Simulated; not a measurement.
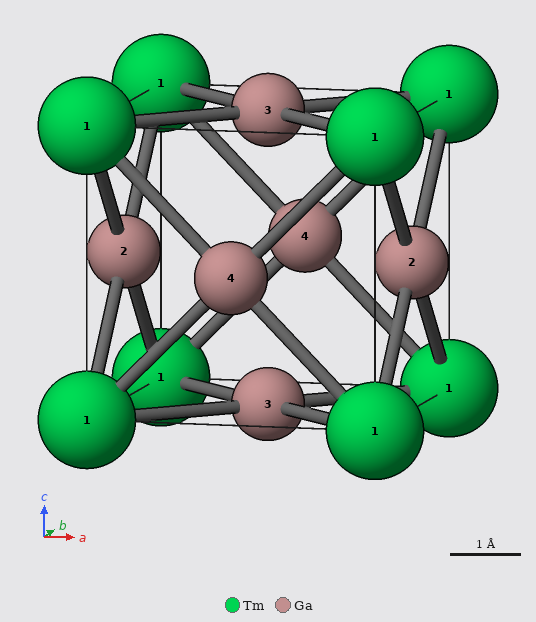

*The structure as given in the input (ball-and-stick view of the cell of the calculation, seen slightly off an axis; atoms are numbered from 1 in the order of the input). An atom can appear more than once, as a periodic image.*

# Single-point calculation, with input and output: TmGa₃

System: TmGa₃ (Pm-3m, 4 atoms in the cell).
Method: DFT, PBE, plane waves, PAW, Ueff = 6 eV on Tm f.

The structure was built on a prototype by a generator; it need not be a known phase. The run did not end well. Figures and captions count atoms from 1; the log counts them from 0 in places.

Input file
```yaml
crystal:
  lattice:
    - [4.30155632, 0.0, 0.0]
    - [0.0, 4.30155632, 0.0]
    - [0.0, 0.0, 4.30155632]
  atoms:
    - { symbol: Tm, position: [0.0, 0.0, 0.0], spin: 2.0 }
    - { symbol: Ga, position: [0.0, 0.5, 0.5] }
    - { symbol: Ga, position: [0.5, 0.5, 0.0] }
    - { symbol: Ga, position: [0.5, 0.0, 0.5] }
basis:
  ecutwfc: 420
  ecutrho_ratio: 4
  xc_grid: 4
kpoints:
  mp_grid: { grid: [8, 8, 8] }
hamiltonian:
  xc: pbe
  hubbard: { sites: [{ species: Tm, l: f, u_eff: 6.0 }] }
scf:
  occupations: { method: gaussian, width: 0.05 }
output:
  forces: true
  stress: true
magnetization:
  spin_polarized: true
```

Launched with:
```bash
dft run input.yaml --threads 4 --pin off --max-ram 7168MiB --backend cpu --events-out ev --progress --plain --runs-dir out
```

The program's output
```
Tm: projections on atomic orbitals take those of the free atom [Kr 4d10] 4f13 5s2 5p6 5d0 6s2, of charge +0.00 (hamiltonian.pseudopotentials.projection_atoms); the dataset's partial waves leave at most 2.0e-4 of an orbital's norm unspanned inside its sphere
Ga: projections on atomic orbitals take those of the free atom [Ar] 3d10 4s2 4p1, of charge +0.00 (hamiltonian.pseudopotentials.projection_atoms); the dataset's partial waves leave at most 1.1e-6 of an orbital's norm unspanned inside its sphere
Engine: dft, aarch64-unknown-linux-gnu
Pseudopotentials: kind: paw
Pseudopotential: Tm, paw, valence charge 23, recommended cutoff 420 eV (normal), Tm.paw
Pseudopotential: Ga, paw, valence charge 13, recommended cutoff 420 eV (normal), Ga.paw
Functional definition: PBE
  parameter kappa = 0.804
  parameter beta = 0.06672455060314922
  exchange = pbe_x(kappa = kappa, mu = beta*pi^2/3)
  correlation = pbe_c(beta = beta)
Crystal: 4 atoms, lattice volume = 79.593 Å³
Basis set: ecut = 420 eV, 1551 PW (Γ), exchange–correlation on 120×120×120 points (64 copies of the dense FFT grid, shifted against one another)
Bands: 40, of which v1, the nominal top of the filled ones, is band 31 counted from 1 (30 counted from 0)
Symmetry: 48 space group operations
Space group: Pm-3m (ITA 221), of the structure as read, at distance tolerance 4.3e-5 Å
Magnetic group: BNS 221.92 (UNI 1594), of the structure as read, at distance tolerance 4.3e-5 Å
k-points: 35 of 512
Non-local potential: Tm, projectors of the file, l = 0: 3, l = 1: 2, l = 2: 2, l = 3: 3
Non-local potential: Ga, projectors of the file, l = 0: 2, l = 1: 2, l = 2: 3, l = 3: 1
PAW form: soft (Blöchl's): semilocal exchange-correlation on the pseudo side does not see the compensation charge
PAW one-centre angular grid: Tm, 590 points (default); XC on 64 Gauss nodes
PAW one-centre angular grid: Ga, 590 points (default); XC on 64 Gauss nodes
Initial density: superposition of atomic densities (chi_scale 0.1, normalization cell, long waves kept (reshape's long-wave potential 0.00 eV rms))
Initial wavefunctions: pseudopotential atomic-orbital guess
Functional: x = pbe(κ = 0.804, μ = 0.2195149727645171), c = pbe(β = 0.06672455060314922)
SCF iter   1: F=—  HF=-24262.113392 eV  |F-HF|=—  |Δ(HF+E_count)|=         —  Δρ=3.50e-2 (↑3.50e-2 ↓2.63e-2)  dr2=3.38e0  dr2_m=2.43e-1  M=1.699 μB ∫|m|=1.740 μB  β_m=0.30  ethr=3.10e-3  ⟨swp⟩=5.6  Hψ=10619  notcnv=0  defer=4
preconditioner: auto → Kerker (q_TF=auto, 2.617 Å⁻¹)  [metal: Δε(μ)=0.032 eV  Ē_g=14.352 eV  σ=0.050 eV  W_gap=0.35  n_scr=26 (ndim 8)  ℏωp=32.2 eV  f_vac=0.000  D(μ)=1.64/eV (n_scr^D=6)]
spin=Collinear: Kerker preconditioning applied to the charge; magnetization (m = ρ↑ − ρ↓) channel mixes plain (no charge-response kernel on spin).
SCF iter   2: F=—  HF=-24261.369109 eV  |F-HF|=—  |Δ(HF+E_count)|=   7.44e-1  Δρ=2.37e-2 (↑2.37e-2 ↓1.62e-2)  dr2=1.49e0  dr2_m=4.23e-2  M=1.779 μB ∫|m|=1.805 μB  β_m=0.48  ethr=3.10e-3  ⟨swp⟩=2.6  Hψ=4772  notcnv=0
SCF iter   3: F=—  HF=-24260.990523 eV  |F-HF|=—  |Δ(HF+E_count)|=   3.79e-1  Δρ=2.47e-2 (↑7.98e-3 ↓2.47e-2)  dr2=5.04e-1  dr2_m=7.59e-2  M=2.012 μB ∫|m|=2.016 μB  β_m=0.74  ethr=2.41e-3  ⟨swp⟩=2.0  Hψ=4090  notcnv=0
SCF iter   4: F=—  HF=-24261.265745 eV  |F-HF|=—  |Δ(HF+E_count)|=   2.75e-1  Δρ=9.92e-3 (↑3.97e-3 ↓9.92e-3)  dr2=1.03e-1  dr2_m=1.55e-2  M=2.049 μB ∫|m|=2.055 μB  β_m=0.87  ethr=8.13e-4  ⟨swp⟩=2.2  Hψ=6136  notcnv=0
SCF iter   5: F=—  HF=-24261.381460 eV  |F-HF|=—  |Δ(HF+E_count)|=   1.16e-1  Δρ=7.03e-3 (↑7.03e-3 ↓6.41e-3)  dr2=1.07e-1  dr2_m=7.69e-5  M=2.077 μB ∫|m|=2.089 μB  β_m=0.62  ethr=1.65e-4  ⟨swp⟩=3.1  Hψ=6890  notcnv=0
SCF iter   6: F=—  HF=-24261.227343 eV  |F-HF|=—  |Δ(HF+E_count)|=   1.54e-1  Δρ=2.17e-3 (↑1.34e-3 ↓2.17e-3)  dr2=5.78e-3  dr2_m=8.02e-4  M=2.076 μB ∫|m|=2.088 μB  β_m=0.81  ethr=1.65e-4  ⟨swp⟩=3.3  Hψ=7544  notcnv=0
SCF iter   7: F=—  HF=-24261.255902 eV  |F-HF|=—  |Δ(HF+E_count)|=   2.86e-2  Δρ=4.33e-3 (↑4.83e-4 ↓4.33e-3)  dr2=1.47e-2  dr2_m=3.09e-3  M=2.025 μB ∫|m|=2.033 μB  β_m=0.81  ethr=9.33e-6  ⟨swp⟩=2.6  Hψ=5375  notcnv=0
SCF iter   8: F=—  HF=-24261.261802 eV  |F-HF|=—  |Δ(HF+E_count)|=   5.90e-3  Δρ=1.97e-3 (↑2.47e-4 ↓1.97e-3)  dr2=3.10e-3  dr2_m=6.04e-4  M=2.002 μB ∫|m|=2.008 μB  β_m=0.89  ethr=9.33e-6  ⟨swp⟩=2.2  Hψ=5507  notcnv=0
SCF iter   9: F=—  HF=-24261.263498 eV  |F-HF|=—  |Δ(HF+E_count)|=   1.70e-3  Δρ=5.18e-4 (↑8.37e-5 ↓5.18e-4)  dr2=2.35e-4  dr2_m=4.80e-5  M=1.990 μB ∫|m|=1.995 μB  β_m=0.95  ethr=5.00e-6  ⟨swp⟩=2.1  Hψ=5401  notcnv=0
SCF iter  10: F=—  HF=-24261.264395 eV  |F-HF|=—  |Δ(HF+E_count)|=   8.97e-4  Δρ=2.57e-4 (↑2.65e-5 ↓2.57e-4)  dr2=4.25e-5  dr2_m=1.20e-5  M=1.984 μB ∫|m|=1.989 μB  β_m=0.93  ethr=3.80e-7  ⟨swp⟩=2.2  Hψ=5389  notcnv=0
SCF iter  11: F=—  HF=-24260.104857 eV  |F-HF|=—  |Δ(HF+E_count)|=         —  Δρ=1.17e-1 (↑5.72e-2 ↓1.17e-1)  dr2=2.25e0  dr2_m=5.55e0  M=0.750 μB ∫|m|=0.755 μB  β_m=0.93  ethr=6.86e-8  ⟨swp⟩=2.5  Hψ=5364  notcnv=0
Mixer restart at iter 11: flushing history
SCF iter  12: F=—  HF=-24262.651654 eV  |F-HF|=—  |Δ(HF+E_count)|=    2.55e0  Δρ=1.19e-2 (↑1.19e-2 ↓1.05e-2)  dr2=2.23e-1  dr2_m=5.65e-4  M=0.870 μB ∫|m|=0.880 μB  β_m=0.90  ethr=6.86e-8  ⟨swp⟩=8.4  Hψ=17460  notcnv=0
SCF iter  13: F=—  HF=-24265.263526 eV  |F-HF|=—  |Δ(HF+E_count)|=    2.61e0  Δρ=6.68e-2 (↑6.68e-2 ↓3.70e-2)  dr2=6.11e0  dr2_m=1.66e-1  M=1.051 μB ∫|m|=1.056 μB  β_m=0.62  ethr=6.86e-8  ⟨swp⟩=6.8  Hψ=16430  notcnv=0  recentre
SCF iter  14: F=—  HF=-24261.614224 eV  |F-HF|=—  |Δ(HF+E_count)|=    3.65e0  Δρ=2.52e-2 (↑2.52e-2 ↓8.14e-3)  dr2=8.55e-1  dr2_m=5.54e-2  M=1.033 μB ∫|m|=1.036 μB  β_m=0.17  ethr=6.86e-8  ⟨swp⟩=8.1  Hψ=16837  notcnv=0
SCF iter  15: F=—  HF=-24261.737202 eV  |F-HF|=—  |Δ(HF+E_count)|=   1.23e-1  Δρ=2.71e-2 (↑2.71e-2 ↓8.03e-3)  dr2=4.76e-1  dr2_m=7.43e-2  M=0.999 μB ∫|m|=1.013 μB  β_m=0.48  ethr=6.86e-8  ⟨swp⟩=7.1  Hψ=16607  notcnv=0
SCF iter  16: F=—  HF=-24261.548542 eV  |F-HF|=—  |Δ(HF+E_count)|=   1.89e-1  Δρ=2.08e-3 (↑2.08e-3 ↓1.87e-3)  dr2=1.67e-2  dr2_m=2.87e-4  M=1.009 μB ∫|m|=1.020 μB  β_m=0.74  ethr=6.86e-8  ⟨swp⟩=6.9  Hψ=15331  notcnv=0
SCF iter  17: F=—  HF=-24261.607372 eV  |F-HF|=—  |Δ(HF+E_count)|=   5.88e-2  Δρ=1.04e-2 (↑1.04e-2 ↓5.75e-3)  dr2=1.84e-2  dr2_m=4.72e-2  M=1.038 μB ∫|m|=1.048 μB  β_m=0.58  ethr=6.86e-8  ⟨swp⟩=6.3  Hψ=13047  notcnv=0  recentre
SCF iter  18: F=—  HF=-24261.606533 eV  |F-HF|=—  |Δ(HF+E_count)|=   8.39e-4  Δρ=3.16e-3 (↑3.16e-3 ↓2.34e-3)  dr2=1.39e-3  dr2_m=5.41e-3  M=1.035 μB ∫|m|=1.044 μB  β_m=0.79  ethr=6.86e-8  ⟨swp⟩=4.9  Hψ=10582  notcnv=0
SCF iter  19: F=—  HF=-24261.609309 eV  |F-HF|=—  |Δ(HF+E_count)|=   2.78e-3  Δρ=2.06e-3 (↑2.06e-3 ↓8.33e-4)  dr2=8.54e-4  dr2_m=1.52e-3  M=1.043 μB ∫|m|=1.056 μB  β_m=0.89  ethr=6.86e-8  ⟨swp⟩=3.0  Hψ=6371  notcnv=0
SCF iter  20: F=—  HF=-24261.609635 eV  |F-HF|=—  |Δ(HF+E_count)|=   3.26e-4  Δρ=6.03e-4 (↑1.90e-4 ↓6.03e-4)  dr2=1.18e-4  dr2_m=1.14e-4  M=1.040 μB ∫|m|=1.052 μB  β_m=0.92  ethr=6.86e-8  ⟨swp⟩=3.8  Hψ=7754  notcnv=0
Symmetry: 12 space group operations
k-points: 65 of 512
Initial density: handed on by an earlier stage of this run
SCF iter   1: F=—  HF=-24261.624904 eV  |F-HF|=—  |Δ(HF+E_count)|=         —  Δρ=1.24e-2 (↑3.74e-4 ↓1.24e-2)  dr2=1.87e-2  dr2_m=2.83e-2  M=1.042 μB ∫|m|=1.098 μB  ethr=1.61e-6  ⟨swp⟩=9.0  Hψ=32376  notcnv=0  defer=107
iteration 1: the SCF starts in the orbital order of the open f shells that the search before it chose, by its bands or by converging an SCF in each of two, with that order's moments; the next order that was found lies 354 meV higher
preconditioner: auto → Kerker (q_TF=auto, 2.617 Å⁻¹)  [metal: Δε(μ)=0.005 eV  Ē_g=14.619 eV  σ=0.050 eV  W_gap=0.05  n_scr=26 (ndim 8)  ℏωp=32.2 eV  f_vac=0.000  D(μ)=2.34/eV (n_scr^D=18)]
spin=Collinear: Kerker preconditioning applied to the charge; magnetization (m = ρ↑ − ρ↓) channel mixes plain (no charge-response kernel on spin).
SCF iter   2: F=—  HF=-24261.633423 eV  |F-HF|=—  |Δ(HF+E_count)|=   8.52e-3  Δρ=1.89e-3 (↑1.39e-3 ↓1.89e-3)  dr2=6.32e-3  dr2_m=8.69e-5  M=1.041 μB ∫|m|=1.098 μB  β_m=0.30  ethr=1.61e-6  ⟨swp⟩=4.9  Hψ=17690  notcnv=0
SCF iter   3: F=—  HF=-24261.632441 eV  |F-HF|=—  |Δ(HF+E_count)|=   9.83e-4  Δρ=8.60e-4 (↑6.33e-4 ↓8.60e-4)  dr2=8.60e-4  dr2_m=3.29e-5  M=1.041 μB ∫|m|=1.106 μB  β_m=0.25  ethr=1.61e-6  ⟨swp⟩=3.0  Hψ=11812  notcnv=0  defer=111
SCF iter   4: F=—  HF=-24261.632078 eV  |F-HF|=—  |Δ(HF+E_count)|=   3.63e-4  Δρ=2.67e-4 (↑2.67e-4 ↓1.32e-4)  dr2=1.04e-4  dr2_m=1.21e-5  M=1.041 μB ∫|m|=1.103 μB  β_m=0.52  ethr=1.39e-6  ⟨swp⟩=2.0  Hψ=9224  notcnv=0  defer=107
SCF iter   5: F=—  HF=-24261.632071 eV  |F-HF|=—  |Δ(HF+E_count)|=   7.14e-6  Δρ=1.62e-4 (↑9.48e-5 ↓1.62e-4)  dr2=2.50e-5  dr2_m=1.10e-6  M=1.041 μB ∫|m|=1.105 μB  β_m=0.76  ethr=1.68e-7  ⟨swp⟩=2.1  Hψ=8892  notcnv=0  defer=107
SCF iter   6: F=—  HF=-24261.632077 eV  |F-HF|=—  |Δ(HF+E_count)|=   6.53e-6  Δρ=1.22e-4 (↑7.77e-5 ↓1.22e-4)  dr2=1.96e-5  dr2_m=3.91e-7  M=1.041 μB ∫|m|=1.105 μB  β_m=0.88  ethr=4.03e-8  ⟨swp⟩=2.0  Hψ=8720  notcnv=0  defer=107
SCF iter   7: F=—  HF=-24261.632074 eV  |F-HF|=—  |Δ(HF+E_count)|=   3.38e-6  Δρ=5.26e-6 (↑4.62e-6 ↓5.26e-6)  dr2=7.81e-8  dr2_m=3.16e-9  M=1.040 μB ∫|m|=1.105 μB  β_m=0.84  ethr=1.61e-10  ⟨swp⟩=9.5  Hψ=34115  notcnv=0
SCF iter   8: F=-24261.632074 eV  HF=-24261.632074 eV  |F-HF|=9.84e-8  |Δ(HF+E_count)|=   2.38e-8  Δρ=7.08e-6 (↑5.28e-6 ↓7.08e-6)  dr2=9.67e-8  dr2_m=1.26e-9  M=1.040 μB ∫|m|=1.105 μB  ethr=1.26e-10  ⟨swp⟩=6.2  Hψ=24387  notcnv=0
SCF 1 converged in 8 iterations: F = -24261.632074 eV  dr2 = 9.67e-8
  greatest PAW one-centre occupation: 0.999 electrons in one spin orbital (limit 2), on the Tm atom at site 0 (counted from 0), in its partial waves of l = 0
SCF converged after 28 iterations (20 of them in the search for the orbital order of the open f shells)
Magnetization: 1.0405 μB (31.5202 up, 30.4798 down)
Absolute magnetization: 1.0904 μB (∫|ρ↑−ρ↓|, with the PAW one-centre terms)
Spin contamination: 0.0165 ħ² per cell (⟨S²⟩ above its minimum at these occupations)
Per-site moments (μB) at R_I (Å): [(1.0474004690937475, 1.2546846029552385), (-0.0024782910579971163, 1.2546846029552385), (-0.0024782910579968197, 1.2546846029552385), (-0.002478291057996848, 1.2546846029552385)]
Free energy (F): -24261.632074 eV
Harris-Foulkes:  -24261.632074 eV  (|F-HF|=9.84e-8)
Internal energy: -24261.629089 eV  (E = F + TS)
E sigma→0 (E₀):  -24261.630581 eV
Entropy (-TS):   -0.002985 eV (-0.746 meV/atom)
Fermi energy:    11.433923 eV
--- Per-component energies (eV) ---
  E_band       = -25.300717
  E_kinetic    = 699.687831
  E_local      = -11139.720106  (includes V_loc(G=0)·N_el)
  E_nonlocal   = 2775.334642
  E_hartree    = 4969.399779
  E_xc         = -374.581462
  E_vxc        = -370.655925  (∫ρ·V_xc dr)
  E_hubbard    = 0.421158  (on-site DFT+U / exact-exchange correction)
  E_vhub       = -37.737010  (the Hubbard potential's part of the band-sum identity)
  E_paw        = -13534.396687  (= ΣΔE_a)
  E_vpaw       = -1890.974734  (= ΣTr[D̂ρ^β])
  E_aug_tail   = -0.000352  (compensation charges beyond the density's cutoff)
  E_ewald      = -7657.773891
  E_smearing   = -0.002985  (= −TS)
  E_closure    = 0.000000  (closes the sum)
  Σ components = -24261.632074   (vs F -24261.632074, Δ=0.00e0)
--- Forces (eV/Å), atoms counted from 1 ---
  atom   1  Tm    -0.00000000     0.00000000     0.00000000
  atom   2  Ga     0.00000000    -0.00000000     0.00000000
  atom   3  Ga     0.00000000     0.00000000     0.00000000
  atom   4  Ga     0.00000000    -0.00000000     0.00000000
  max |Σ_I F_I| component: 8.10e-29 eV/Å
--- Stress (GPa, compression-positive) ---
        0.024589      -0.049661      -0.049661
       -0.049661       0.024589      -0.049661
       -0.049661      -0.049661       0.024589
  P = ⅓ Tr σ = 0.0246 GPa (0.246 kbar)
--- Band table (eV; the first three rows and the last of 130) ---
  k-point 0 ↑: bands = ["-37.2339", "-10.7200", "-10.7200", "-10.7120", "-3.3681", "-3.3649", "-3.3649", "-3.3646", "-3.2743", "-3.2743", "-3.1922", "-3.1922", "-3.1921", "-3.1400", "-3.1400", "-3.0642", "-3.0508", "-3.0502", "-3.0502", "1.5698", "8.1762", "8.3075", "8.3075", "9.2169", "9.2169", "9.3326", "9.4184", "9.4184", "9.4900", "10.3233", "10.4653", "10.4653", "14.6976", "15.3201", "15.4171", "15.4171", "16.0620", "16.0663", "16.0663", "16.4272"]
  k-point 1 ↑: bands = ["-37.2337", "-10.7301", "-10.7198", "-10.7135", "-3.3622", "-3.3589", "-3.3540", "-3.3538", "-3.2710", "-3.2663", "-3.1947", "-3.1901", "-3.1900", "-3.1457", "-3.1399", "-3.0699", "-3.0630", "-3.0626", "-3.0504", "1.7142", "7.5341", "8.2038", "8.3843", "9.2397", "9.2888", "9.3458", "9.4321", "9.4440", "9.4899", "10.3780", "10.4665", "10.9051", "14.4931", "14.5809", "14.6141", "15.2153", "15.4297", "16.5677", "17.1351", "17.1652"]
  k-point 2 ↑: bands = ["-37.2334", "-10.7580", "-10.7193", "-10.7136", "-3.3555", "-3.3341", "-3.3228", "-3.3226", "-3.2626", "-3.2444", "-3.2011", "-3.1853", "-3.1851", "-3.1628", "-3.1398", "-3.0973", "-3.0969", "-3.0858", "-3.0504", "2.1385", "6.2541", "8.2161", "8.5765", "9.2904", "9.3328", "9.3867", "9.4470", "9.4874", "9.5620", "10.3907", "10.4540", "11.7986", "12.9730", "13.8898", "13.9052", "15.5412", "16.1860", "16.8310", "17.9848", "18.0113"]
  k-point 64 ↓: bands = ["-36.7724", "-10.4563", "-10.4563", "-10.4518", "-3.3113", "-3.3028", "-3.3028", "-3.3026", "-3.2614", "-3.2613", "-3.2613", "-3.1772", "-3.1772", "-3.1771", "-3.1649", "-3.1649", "-3.0672", "-3.0670", "-3.0670", "6.0514", "6.0514", "6.0535", "7.6744", "9.4282", "9.4282", "9.5101", "9.8697", "9.9097", "9.9097", "10.3655", "10.3655", "10.3906", "14.1463", "16.4392", "17.2989", "17.2989", "18.6121", "18.6121", "18.6450", "20.6556"]
Occupation matrices written to [file]
Error: SIGTERM received: cancelled ahead of the end of the searches for a lower state and the checks behind the self-consistent cycle: the result that stood is reported, with what was made of it, and may lie above the state on which the run would have ended. A resume of [file] goes on from the state saved last, or from a result that was left at `state.next`, and makes the searches and checks that nothing else bars: give the resume the same folder of runs
Name the folder of runs with --runs-dir
```

What the run reported

```csv
quantity,value
outcome,stopped at the time limit
space group (tolerance 0.01 Å),Pm-3m (221)
electrons treated,62
free energy,−24261.6321 eV
Fermi energy,11.434 eV
net moment of the cell,1.04 μB
integrated absolute moment,1.09 μB
pressure,0.02 GPa
largest force (length of the vector),under 0.001 eV/Å
hardware,"4 threads of Arm Neoverse V2, 24 GiB of memory available, shared host"
wall time,65 s (CPU time 3.9 min)
peak memory,0.74 GiB
```

Diagnosis

Settings chosen away from the usual ones: basis.xc_grid = 4. The run was cut off by its time limit, so the output is incomplete. Warnings of the run: the search outside the symmetry group is no proof of a minimum.
